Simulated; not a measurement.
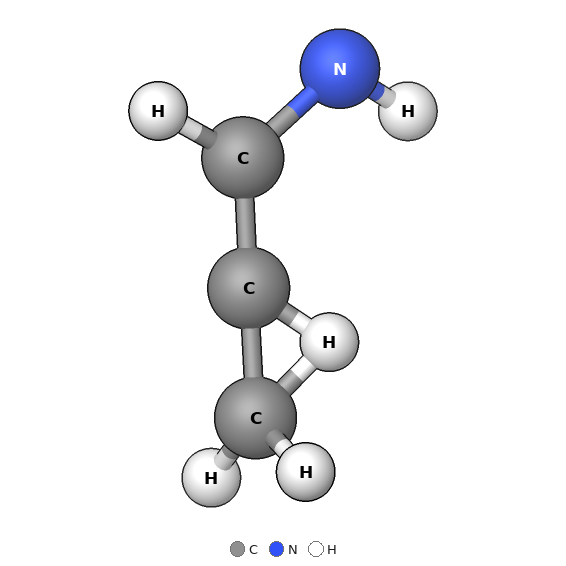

The structure as it stands in the input.

Input file:

```yaml
crystal:
  periodic: [false, false, false]
  atoms:
    - {symbol: C, position_ang: [-0.320138, 1.539179, -1.029072]}
    - {symbol: C, position_ang: [0.011373, 0.391605, -0.512076]}
    - {symbol: C, position_ang: [0.389053, -0.747112, 0.006614]}
    - {symbol: N, position_ang: [0.265796, -1.135431, 1.344525]}
    - {symbol: H, position_ang: [0.346376, 2.398233, -0.989475]}
    - {symbol: H, position_ang: [-1.276970, 1.689011, -1.524197]}
    - {symbol: H, position_ang: [0.914010, -1.459963, -0.624245]}
    - {symbol: H, position_ang: [-0.105469, 1.233873, -0.036950]}
    - {symbol: H, position_ang: [-0.375751, -0.561695, 1.871518]}
basis:
  gaussian: {orbitals: def2-SVP}
hamiltonian: {xc: pbe, dispersion: d4}
relax: {f_tol: 0.03, max_steps: 250}
```

Command:

```sh
dft run in.yaml --threads 2 --pin off --events-out ev --progress --plain --max-ram 4352MiB
```

What the program printed (its end):

```
936 factors; their error is unknown
mean field -4671.75605251 eV, -171.6838682999 hartree, gradient 3.1e-5 eV, S^2 0.000000; 1 other end points of the search recorded, 0 dependent functions left out
the calculation of the forces begins
reference -4671.75608055 eV, -171.6838693304 hartree; 15, 15 occupied and 66, 66 virtual orbitals, 936 factors
Total energy: -4671.89159416 eV, -171.6888493636 hartree
Atom 0 at    -0.250639     1.490752    -1.183035 Å, force    -0.000603     0.004324    -0.002753 eV/Å
Atom 1 at    -0.020131     0.827114    -0.030447 Å, force     0.001071    -0.013109     0.003485 eV/Å
Atom 2 at     0.077013    -0.636578     0.050697 Å, force    -0.003138     0.020795    -0.012773 eV/Å
Atom 3 at     0.292550    -1.350979     1.098299 Å, force     0.000244    -0.010817    -0.004084 eV/Å
Atom 4 at    -0.319530     2.588621    -1.218830 Å, force     0.000372    -0.001281     0.000737 eV/Å
Atom 5 at    -0.378380     0.947366    -2.134381 Å, force     0.000335    -0.001815     0.002163 eV/Å
Atom 6 at    -0.053503    -1.174968    -0.915823 Å, force     0.000116    -0.003652     0.000282 eV/Å
Atom 7 at     0.106277     1.383478     0.917164 Å, force    -0.000206    -0.000341    -0.001127 eV/Å
Atom 8 at     0.394623    -0.727106     1.922998 Å, force     0.001810     0.005895     0.014072 eV/Å
Dipole moment:    -0.048651     0.486012    -0.125243 e Å
```

Run time: the run behind this (9 atoms in its input) took 19 s of wall time on 2 threads of Arm Neoverse V2. The host was shared, so the time is rough. The program was a development build.
